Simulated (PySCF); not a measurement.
```xyz
18

C    -0.2948    0.1584    0.3938
O    -0.9477   -0.2961   -0.7623
Si   -0.4579   -1.7100   -1.5395
O    -0.4935    1.5269    0.4694
Si   -1.6199    2.3245   -0.4986
N     1.0880   -0.1839    0.3673
Si    1.9966   -0.6969    1.7725
H    -0.7545   -0.3276    1.2786
H    -1.5605   -1.9894   -2.5001
H     0.8169   -1.5401   -2.2942
H    -0.3281   -2.8333   -0.5659
H    -2.9915    1.7597   -0.3445
H    -1.2306    2.3474   -1.9382
H    -1.5949    3.7185    0.0268
H     1.5870    0.3612   -0.3339
H     2.3603    0.4017    2.7217
H     3.2547   -1.3251    1.2761
H     1.1516   -1.6904    2.4965
```

Geometry: PBE0-D3(BJ)/def2-SVP.

Method: PBE0/pcSseg-1, SCF density, gas phase, non-relativistic (PySCF 2.14.0).

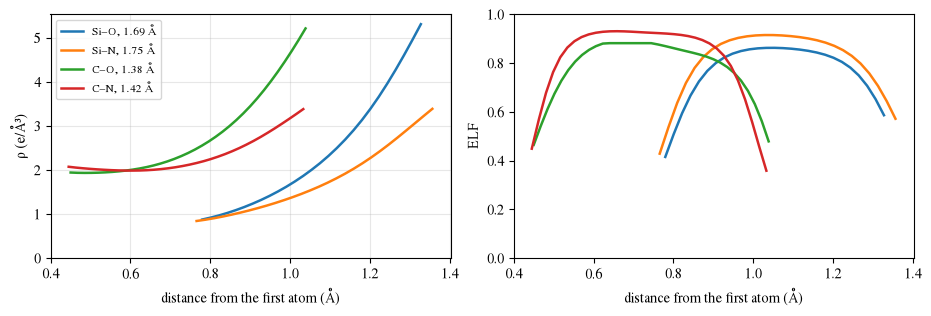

CH₁₁NO₂Si₃ (SMILES [SiH3]NC(O[SiH3])O[SiH3]). Electron density and electron localisation function along straight lines between neighbouring atoms. The curves leave out the atomic cores.

What can be read from the curves?

Answer. Si–O (1.69 Å): the density is about 1 e/Å³ at the midpoint; the ELF peaks at about 0.85 between the atoms; a polar covalent bond.
Si–N (1.75 Å): ρ at the midpoint is about 1 e/Å³; the ELF peaks at about 0.90 between the atoms: a polar covalent bond.
C–O (1.38 Å): ρ is about 2.2 e/Å³ halfway, with its minimum of 1.9 e/Å³ about 0.5 Å from C; the ELF peaks at about 0.90 between the atoms (a shared but strongly polarised pair).
C–N (1.42 Å): the density is about 2.1 e/Å³ at the midpoint; the ELF peaks at about 0.95 between the atoms, as expected for localised, covalent bonding.

Cost: the PBE0/pcSseg-1 NMR shielding run behind this (18 atoms in its input) took 37 s of wall time on one thread of AMD EPYC 7R43, with a peak memory of 1 GiB. The host was shared with other jobs, which can slow a run.
